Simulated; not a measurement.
# (11,0) C nanotube: bands by functional and under strain, part 2 of 4

Wanted: the relaxed geometry and the bands of the (11,0) C nanotube.

DFT PBE, plane waves, PAW; relaxation of a wire's period (the session's first sound run).

So far. Step 2 (Relaxing the period): The cell's length comes to 4.270 Å with spin left out.

### 3. Bands of the perfect wire

This step: DFT PBE, plane waves, PAW; bands of a perfect wire.

At the relaxed period the bands are computed along the axis; those that cross an energy going forward count the channels that a perfect wire would open there.

Input file input.yaml:

```yaml
crystal:
  lattice:
    - [15.412, 0.0, 0.0]
    - [0.0, 15.324, 0.0]
    - [0.0, 0.0, 4.2699285331]
  atoms:
    - { symbol: C, position: [0.229233067, 0.579957955, 0.000342813] }
    - { symbol: C, position: [0.229233067, 0.420042045, 0.000342813] }
    - { symbol: C, position: [0.315205793, 0.714482247, 0.000341842] }
    - { symbol: C, position: [0.315205793, 0.285517753, 0.000341842] }
    - { symbol: C, position: [0.459840018, 0.780916225, 0.000343046] }
    - { symbol: C, position: [0.459840018, 0.219083775, 0.000343046] }
    - { symbol: C, position: [0.617225267, 0.758154874, 0.000342546] }
    - { symbol: C, position: [0.617225267, 0.241845126, 0.000342546] }
    - { symbol: C, position: [0.73739638, 0.653436149, 0.000343469] }
    - { symbol: C, position: [0.73739638, 0.346563851, 0.000343469] }
    - { symbol: C, position: [0.782198702, 0.5, 0.00034201] }
    - { symbol: C, position: [0.229233067, 0.579957955, 0.33299052] }
    - { symbol: C, position: [0.229233067, 0.420042045, 0.33299052] }
    - { symbol: C, position: [0.315205793, 0.714482247, 0.332991491] }
    - { symbol: C, position: [0.315205793, 0.285517753, 0.332991491] }
    - { symbol: C, position: [0.459840018, 0.780916225, 0.332990288] }
    - { symbol: C, position: [0.459840018, 0.219083775, 0.332990288] }
    - { symbol: C, position: [0.617225267, 0.758154874, 0.332990787] }
    - { symbol: C, position: [0.617225267, 0.241845126, 0.332990787] }
    - { symbol: C, position: [0.73739638, 0.653436149, 0.332989864] }
    - { symbol: C, position: [0.73739638, 0.346563851, 0.332989864] }
    - { symbol: C, position: [0.782198702, 0.5, 0.332991324] }
    - { symbol: C, position: [0.217801298, 0.5, 0.50034201] }
    - { symbol: C, position: [0.26260362, 0.653436149, 0.500343469] }
    - { symbol: C, position: [0.26260362, 0.346563851, 0.500343469] }
    - { symbol: C, position: [0.382774733, 0.758154874, 0.500342546] }
    - { symbol: C, position: [0.382774733, 0.241845126, 0.500342546] }
    - { symbol: C, position: [0.540159982, 0.780916225, 0.500343046] }
    - { symbol: C, position: [0.540159982, 0.219083775, 0.500343046] }
    - { symbol: C, position: [0.684794207, 0.714482247, 0.500341842] }
    - { symbol: C, position: [0.684794207, 0.285517753, 0.500341842] }
    - { symbol: C, position: [0.770766933, 0.579957955, 0.500342813] }
    - { symbol: C, position: [0.770766933, 0.420042045, 0.500342813] }
    - { symbol: C, position: [0.217801298, 0.5, 0.832991324] }
    - { symbol: C, position: [0.26260362, 0.653436149, 0.832989864] }
    - { symbol: C, position: [0.26260362, 0.346563851, 0.832989864] }
    - { symbol: C, position: [0.382774733, 0.758154874, 0.832990787] }
    - { symbol: C, position: [0.382774733, 0.241845126, 0.832990787] }
    - { symbol: C, position: [0.540159982, 0.780916225, 0.832990288] }
    - { symbol: C, position: [0.540159982, 0.219083775, 0.832990288] }
    - { symbol: C, position: [0.684794207, 0.714482247, 0.832991491] }
    - { symbol: C, position: [0.684794207, 0.285517753, 0.832991491] }
    - { symbol: C, position: [0.770766933, 0.579957955, 0.83299052] }
    - { symbol: C, position: [0.770766933, 0.420042045, 0.83299052] }
kpoints:
  mp_grid: { grid: [1, 1, 19] }
  band_path: { path: ["Γ", Z], npoints: 50 }
scf:
  occupations: { method: fermi_dirac, width: 0.05 }
hamiltonian:
  xc: pbe
output:
  dos: { e_range: [-5, 4] }
  write_potential: true
  write_density: true
  volumetric_format: npy
  elf: true
```

On the command line:

```console
> dft run input.yaml --threads 8 --pin off --max-ram 16384MiB --backend cpu --events-out ev --progress --plain --runs-dir out
```

Numbers of over 12 decimals in the logs are rounded to 6 here.

What it wrote:

```text
[...]
Crystal: 44 atoms, lattice volume = 1008.444 Å³
Basis set: ecut = 420 eV, 19627 PW (Γ)
Bands: 132, of which v1, the nominal top of the filled ones, is band 88 counted from 1 (87 counted from 0)
Symmetry: 8 space group operations
[...]
k-points: 10 of 19
[...]
SCF iter   1: F=—  HF=-11036.847853 eV  |F-HF|=—  |Δ(HF+E_count)|=         —  Δρ=2.52e-3  dr2=9.92e-2  ethr=1.77e-3  ⟨swp⟩=12.7  Hψ=8794  notcnv=0  defer=200
[...]
SCF iter   8: F=-11036.860243 eV  HF=-11036.860243 eV  |F-HF|=3.02e-8  |Δ(HF+E_count)|=   1.69e-7  Δρ=1.18e-6  dr2=8.80e-9  ethr=5.68e-11  ⟨swp⟩=6.8  Hψ=4400  notcnv=0
SCF 1 converged in 8 iterations: F = -11036.860243 eV  dr2 = 8.80e-9
[...]
NSCF: frozen V_eff on 51 k-points
WARN: The output density's exchange-correlation potential varies sharply where the density is thin. Do not read a vacuum level from v_tot or v_xc, or from such a field of the output density. On a cell that repeats whose density bears no net charge and no dipole along the vacuum's axis use v_es (v_loc + v_h of the components); under efield.dipole_correction with no amplitude use v_es + v_field, which holds any externa [...]
SCF converged after 8 iterations
Free energy (F): -11036.860243 eV
[...]
Internal energy: -11036.860212 eV  (E = F + TS)
E sigma→0 (E₀):  -11036.860227 eV
Entropy (-TS):   -0.000031 eV (-0.001 meV/atom)
Fermi energy:    0.155671 eV
[...]
--- Band table (eV; the first three rows and the last of 10) ---
  k-point 0: bands = [... 84 lower, -0.6332, -0.6331, -0.2971, -0.2968, 0.6178, 0.6186, 0.6988, 0.7012, ... 40 higher]
  k-point 1: bands = [... 84 lower, -0.8069, -0.8067, -0.4191, -0.4187, 0.7282, 0.7290, 0.8734, 0.8760, ... 40 higher]
  k-point 2: bands = [... 84 lower, -1.1835, -1.1833, -0.6912, -0.6906, 0.9674, 0.9683, 1.2532, 1.2561, ... 40 higher]
  k-point 9: bands = [... 84 lower, -2.3498, -2.3492, -2.2015, -2.2008, 2.0154, 2.0220, 2.1788, 2.1853, ... 40 higher]
```

Wall time 94 s (8 threads of Arm Neoverse V1, shared host); peak memory 7.1 GiB; 12 min of CPU time.

Reading the cycles: dr2 is the Hartree energy of the density residual (eV), the measure of convergence; HF is the Harris–Foulkes estimate of the energy, which meets the free energy F at convergence.

This step gave:

| Quantity | Value |
| --- | --- |
| band gap | 0.9146 eV |

Electronic bands along the path, in eV, zero at the Fermi level; v1 is the highest filled band, c1 the lowest empty one:

| point | v4 | v3 | v2 | v1 | c1 | c2 | c3 | c4 |
| --- | --- | --- | --- | --- | --- | --- | --- | --- |
| Γ | -0.79 | -0.79 | -0.45 | -0.45 | 0.46 | 0.46 | 0.54 | 0.55 |
| Z | -2.43 | -2.43 | -2.43 | -2.43 | 1.94 | 1.94 | 1.94 | 1.94 |

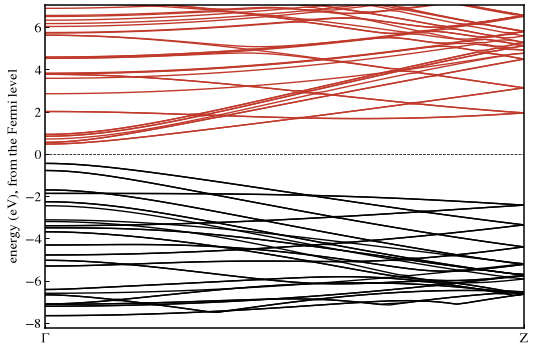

Electronic bands along the path; lines of filled and empty bands in two colours.

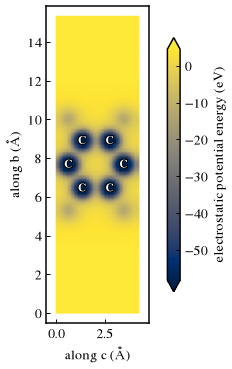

Electrostatic potential energy in the cb plane at fractional x = 0.218, with atoms of C within 0.2 Å of it. With pseudopotentials it is smooth inside the atoms' cores, unlike the true potential. The map starts off the cell's origin, so that atoms lie inside it.

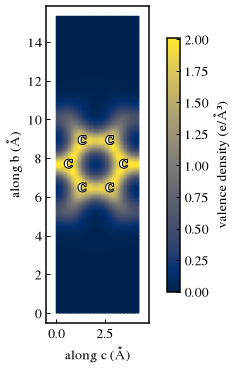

Valence density in the cb plane at fractional x = 0.218, with atoms of C within 0.2 Å of it. It is the smooth field of the valence electrons, not physical close to the nuclei. The map starts off the cell's origin, so that atoms lie inside it.

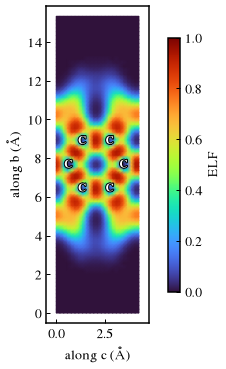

ELF in the cb plane at fractional x = 0.218, with atoms of C within 0.2 Å of it. It is the smooth field of the valence electrons, not physical close to the nuclei. The map starts off the cell's origin, so that atoms lie inside it.

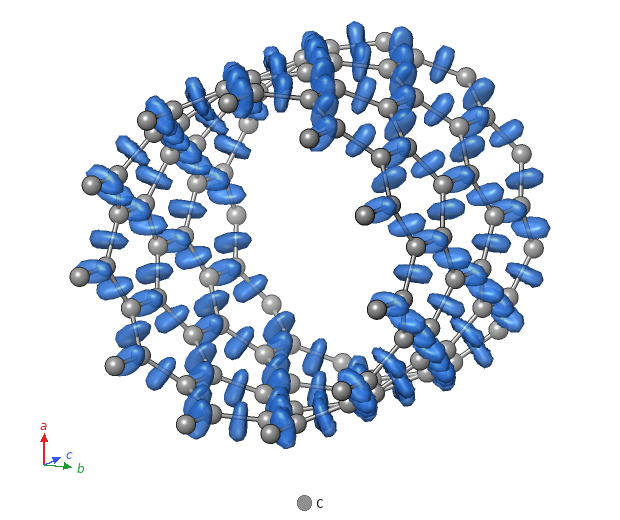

Surface of ELF = 0.85. 1×1×2 cells are drawn.

The gap is 0.915 eV, with spin left out.

On this path the gap is direct, 0.91 eV, with the valence top at Γ and the conduction bottom at Γ.

### 4. Levels at the same atoms, k-mesh 1×1×15

This step: DFT LDA, plane waves, PAW; bands of a perfect wire at the PBE geometry.

The atoms stay at the PBE geometry and the functional changes. At fixed atoms LDA and the gradient-corrected functionals usually give like bands; this run checks that. Against the first PBE run of this kind, the mesh along the wire has 15 points against 19.

input.yaml: that of step 3 with these lines changed.

```diff
@@ -51,3 +51,3 @@
 kpoints:
-  mp_grid: { grid: [1, 1, 19] }
+  mp_grid: { grid: [1, 1, 15] }
   band_path: { path: ["Γ", Z], npoints: 50 }
@@ -56,8 +56,2 @@
 hamiltonian:
-  xc: pbe
-output:
-  dos: { e_range: [-5, 4] }
-  write_potential: true
-  write_density: true
-  volumetric_format: npy
-  elf: true
+  xc: lda
```

What it wrote:

```text
[...]
Crystal: 44 atoms, lattice volume = 1008.444 Å³
Basis set: ecut = 420 eV, 19627 PW (Γ)
Bands: 132, of which v1, the nominal top of the filled ones, is band 88 counted from 1 (87 counted from 0)
Symmetry: 8 space group operations
[...]
k-points: 8 of 15
[...]
SCF iter   1: F=—  HF=-10685.369675 eV  |F-HF|=—  |Δ(HF+E_count)|=         —  Δρ=3.82e-3  dr2=9.81e-2  ethr=1.77e-3  ⟨swp⟩=12.4  Hψ=7073  notcnv=0  defer=164
[...]
SCF iter   9: F=-10685.383628 eV  HF=-10685.383628 eV  |F-HF|=2.03e-8  |Δ(HF+E_count)|=   5.98e-8  Δρ=1.26e-6  dr2=2.51e-8  ethr=5.68e-11  ⟨swp⟩=21.0  Hψ=7263  notcnv=0
SCF 1 converged in 9 iterations: F = -10685.383628 eV  dr2 = 2.51e-8
[...]
SCF converged after 9 iterations
Free energy (F): -10685.383628 eV
[...]
Internal energy: -10685.383593 eV  (E = F + TS)
E sigma→0 (E₀):  -10685.383611 eV
Entropy (-TS):   -0.000035 eV (-0.001 meV/atom)
Fermi energy:    -0.124717 eV
[...]
--- Band table (eV; the first three rows and the last of 8) ---
  k-point 0: bands = [... 84 lower, -0.9086, -0.9085, -0.5767, -0.5764, 0.3378, 0.3385, 0.4114, 0.4136, ... 40 higher]
  k-point 1: bands = [... 84 lower, -1.1730, -1.1727, -0.7603, -0.7599, 0.5015, 0.5022, 0.6761, 0.6785, ... 40 higher]
  k-point 2: bands = [... 84 lower, -1.6927, -1.6925, -1.1382, -1.1375, 0.8249, 0.8256, 1.1985, 1.2013, ... 40 higher]
  k-point 7: bands = [... 84 lower, -2.6439, -2.6434, -2.4545, -2.4538, 1.6751, 1.6811, 1.8824, 1.8882, ... 40 higher]
```

The job ended after 83 s (8 threads; peak memory 6.8 GiB).

This step gave:

```yaml
band_gap: 0.9142 eV
```

The electronic bands at the labelled points (eV, zero at the Fermi level; v1 is the highest filled band, c1 the lowest empty one):

| point | v4 | v3 | v2 | v1 | c1 | c2 | c3 | c4 |
| --- | --- | --- | --- | --- | --- | --- | --- | --- |
| Γ | -0.78 | -0.78 | -0.45 | -0.45 | 0.46 | 0.46 | 0.54 | 0.54 |
| Z | -2.42 | -2.42 | -2.42 | -2.42 | 1.89 | 1.89 | 1.90 | 1.90 |

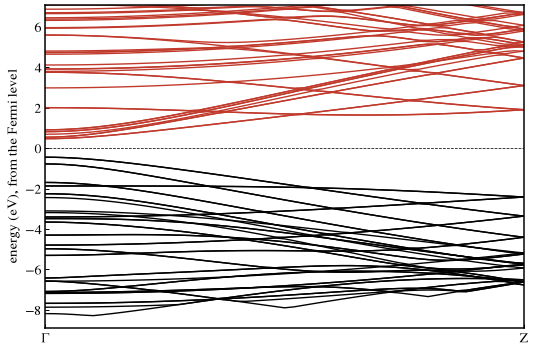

Electronic bands along the path; lines of filled and empty bands in two colours.

The gap is 0.914 eV, against 0.915 eV under PBE at the relaxed period.

### 5. Levels at the same atoms, k-mesh 1×1×15 (run 2)

This step: DFT PBEsol, plane waves, PAW; bands of a perfect wire at the PBE geometry.

The atoms stay at the PBE geometry and the functional changes. At fixed atoms LDA and the gradient-corrected functionals usually give like bands; this run checks that. Against the first PBE run of this kind, the mesh along the wire has 15 points against 19.

input.yaml: that of step 4 with these lines changed.

```diff
@@ -56,2 +56,2 @@
 hamiltonian:
-  xc: lda
+  xc: pbesol
```

What it wrote:

```text
[...]
Crystal: 44 atoms, lattice volume = 1008.444 Å³
Basis set: ecut = 420 eV, 19627 PW (Γ)
Bands: 132, of which v1, the nominal top of the filled ones, is band 88 counted from 1 (87 counted from 0)
Symmetry: 8 space group operations
[...]
k-points: 8 of 15
[...]
--- Band table (eV; the first three rows and the last of 8) ---
  k-point 0: bands = [... 84 lower, -0.7024, -0.7023, -0.3634, -0.3630, 0.5504, 0.5512, 0.6306, 0.6329, ... 40 higher]
  k-point 1: bands = [... 84 lower, -0.9667, -0.9664, -0.5491, -0.5487, 0.7169, 0.7177, 0.8960, 0.8984, ... 40 higher]
  k-point 2: bands = [... 84 lower, -1.4872, -1.4870, -0.9300, -0.9293, 1.0450, 1.0457, 1.4211, 1.4240, ... 40 higher]
  k-point 7: bands = [... 84 lower, -2.4414, -2.4409, -2.2521, -2.2514, 1.9111, 1.9172, 2.1192, 2.1251, ... 40 higher]
[key lines of the parts left out:]
SCF converged after 8 iterations
Free energy (F): -10849.643814 eV
Fermi energy:    0.088846 eV
```

The job ended after 85 s (8 threads; peak memory 6.8 GiB; 11 min of CPU time).

The gap is 0.913 eV, against 0.915 eV under PBE at the relaxed period.

### 6. Another level of theory, cutoff 500 eV, k-mesh 1×1×15

This step: DFT r2SCAN, plane waves, PAW; bands of a perfect wire at the PBE geometry.

The atoms stay at the PBE geometry and the functional changes. r2SCAN also reads the kinetic-energy density; it often gives larger moments and wider gaps than PBE, at a higher cost. Against the first PBE run of this kind, the cutoff is 500 eV against 420 and the mesh along the wire has 15 points against 19.

input.yaml: that of step 5 with these lines changed.

```diff
@@ -56,2 +56,2 @@
 hamiltonian:
-  xc: pbesol
+  xc: r2scan
```

What it wrote:

```text
[...]
Crystal: 44 atoms, lattice volume = 1008.444 Å³
Basis set: ecut = 500 eV, 25577 PW (Γ), exchange–correlation on 480×480×128 points (64 copies of the dense FFT grid, shifted against one another)
Bands: 132, of which v1, the nominal top of the filled ones, is band 88 counted from 1 (87 counted from 0)
Symmetry: 8 space group operations
[...]
k-points: 8 of 15
[...]
--- Band table (eV; the first three rows and the last of 8) ---
  k-point 0: bands = [... 84 lower, -0.7135, -0.7134, -0.3536, -0.3532, 0.6209, 0.6218, 0.7120, 0.7143, ... 40 higher]
  k-point 1: bands = [... 84 lower, -0.9922, -0.9920, -0.5519, -0.5515, 0.8004, 0.8011, 0.9935, 0.9959, ... 40 higher]
  k-point 2: bands = [... 84 lower, -1.5421, -1.5419, -0.9572, -0.9565, 1.1538, 1.1546, 1.5525, 1.5554, ... 40 higher]
  k-point 7: bands = [... 84 lower, -2.5627, -2.5623, -2.3645, -2.3639, 2.1045, 2.1106, 2.3245, 2.3304, ... 40 higher]
[key lines of the parts left out:]
SCF converged after 9 iterations
Free energy (F): -11067.744817 eV
Fermi energy:    0.129968 eV
```

The job ended after 2.2 min (8 threads; peak memory 9.8 GiB).

The gap is 0.974 eV, against 0.915 eV under PBE at the relaxed period.

### 7. Comparing the runs

Times are for 8 threads of Arm Neoverse V1, shared host. The series side by side:

```
no.   level  band gap (eV)     time  memory (GiB)
  1     LDA         0.9142     83 s           6.8
  2  PBEsol         0.9134     85 s           6.8
  3  r2SCAN         0.9742  2.2 min           9.8
```

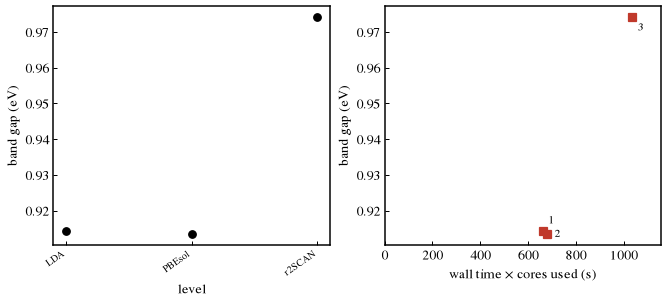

The series as plots; the last panel sets the first result against cost, with the runs numbered as in the table.

[end of part 2 of 4]

[Logs are printed without paths, hosts, clocks, repeated set-up lines and the standing remarks that a program may print on its own settings, such as how far it seeks lower states.]

[Hosts, paths, dates, database ids (printed as entryN), source tags and the programs' standing remarks are cut or masked in the printed files.]
